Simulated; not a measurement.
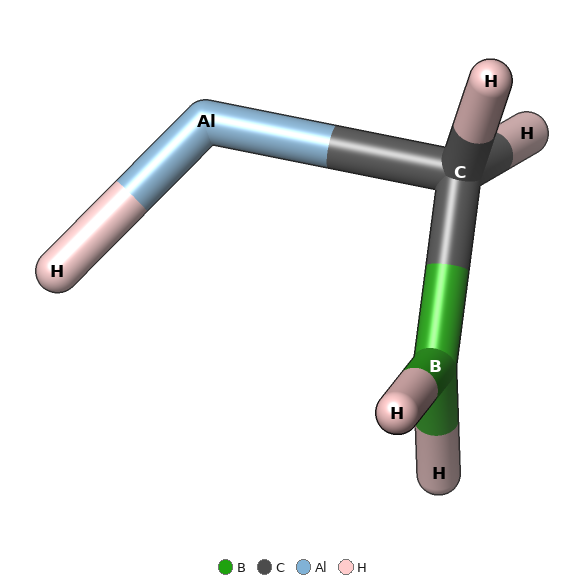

Charge 0, doublet. The computed structure is the end point of a PBE0-D4/def2-TZVP optimisation. No frequency run is at hand to confirm it as a minimum. Properties computed with UKS B3LYP-D4/def2-TZVPP.

> Give the ⟨S²⟩ of the determinant at this level.

0.753.

> Give the dispersion correction at this level.

−21.3 kJ/mol.

Cost: a run of the B3LYP-D4/def2-TZVPP calculation behind this (8 atoms in its input) took 6.5 s (wall time) on 2 threads of Arm Neoverse N1. The host was shared, so the time is rough. The program was a development build.
